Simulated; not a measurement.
## Electronic structure of C3H12AlN in real space

```xyz
17

Al   -0.0142   -0.3557   -0.0355
C     0.1311    1.7565    0.4946
C    -1.6260   -1.0658    0.8184
C     1.7662   -1.1501    0.1416
H    -0.1309    1.2618   -0.8203
N    -0.3407    0.3629   -1.7852
H    -0.7623    2.3627    0.6621
H     0.3917    1.3335    1.4784
H     0.9670    2.4137    0.2392
H    -2.5062   -0.4430    0.6298
H    -1.5150   -1.1447    1.9045
H    -1.8576   -2.0715    0.4511
H     1.8074   -2.1367   -0.3328
H     2.5445   -0.5364   -0.3233
H     2.0514   -1.2918    1.1891
H    -1.2636    0.3724   -2.1966
H     0.3573    0.3320   -2.5151
```

A transition-state structure; geometry: PBE0-D4/def2-TZVP.

Method: RKS PBE0-D4/def2-TZVPP.

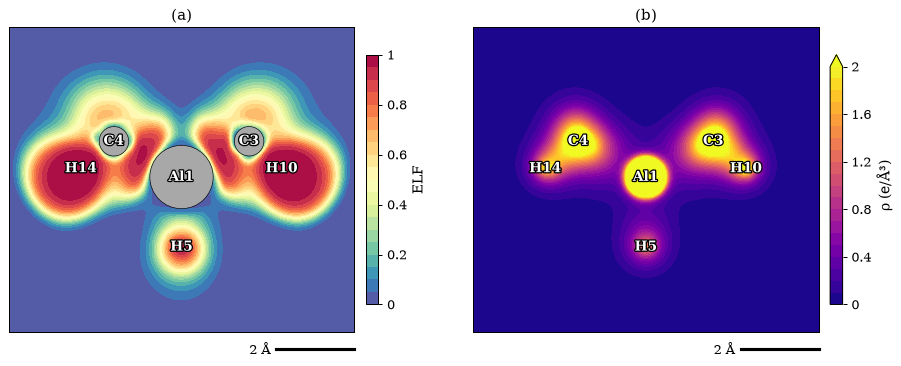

Figure 1. (a) electron localisation function; (b) electron density on the plane of atoms Al1, C3 and H10. Grey discs cover the atomic cores in the ELF map.

> What does the map show?

- The plane passes through Al, C and H nuclei.
- C–Al (1.96 Å): ρ is about 0.71 e/Å³ halfway; the ELF peaks at about 0.95 between the atoms; a polar covalent bond.
- C–H (1.09 Å): the density is about 1.9 e/Å³ at the midpoint; the ELF climbs to about 1 towards the hydrogen, as it does in any bond to H (a covalent bond by its length).
- Al–H (1.80 Å): ρ at the midpoint is about 0.31 e/Å³; the ELF climbs to about 0.95 towards the hydrogen.

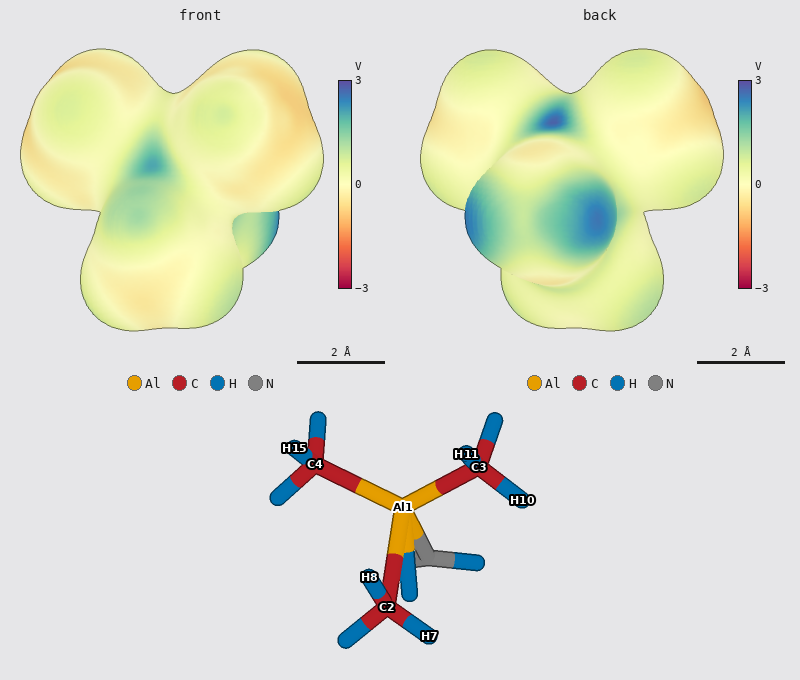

Figure 2. The molecular electrostatic potential painted on the density surface at 0.004 e/bohr³, seen from the front and from behind; the colour scale runs from red (negative) to blue (positive). The bare structure is drawn below in the same view.

> Which sites attract a positive test charge, and which a negative one?

A positive charge is drawn to the negative regions and a negative charge to the positive ones. The most negative region (about −0.7 V) lies over C3 and C4, the most positive (about +2.5 V) over Al1, H16 and H17.

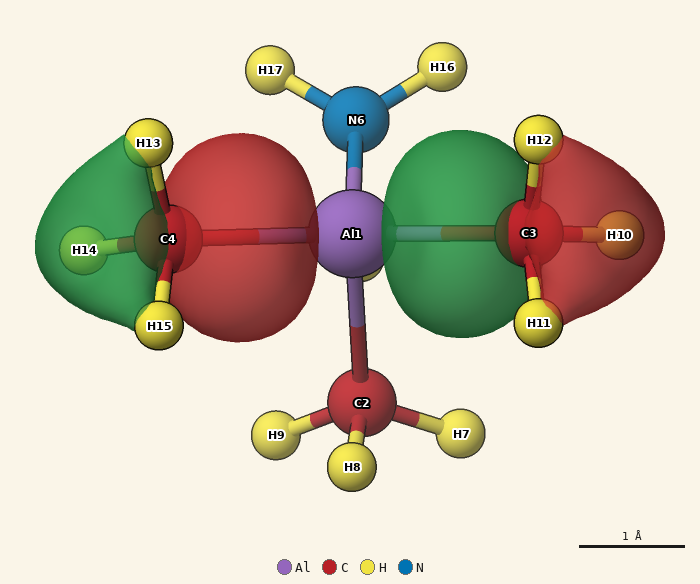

Figure 3. The HOMO−1 at ±0.15 Å⁻³ᐟ² (green and red are the two phases), seen from one side.

> Describe this orbital and give its energy.

By Hirshfeld shares it lies mainly on C4 (about 30 %), C3 (about 30 %) and Al1 (about 20 %). Its energy is −7.31 eV.

The PBE0-D4/def2-TZVPP run behind this (17 atoms in its input) needed 2.9 s of wall time on 8 threads of virtual AMD Turin. Command: `dft run in.yaml --threads 8 --pin off --events-out ev --progress --plain --max-ram 19148MiB`. The host was shared, and the program was a development build.
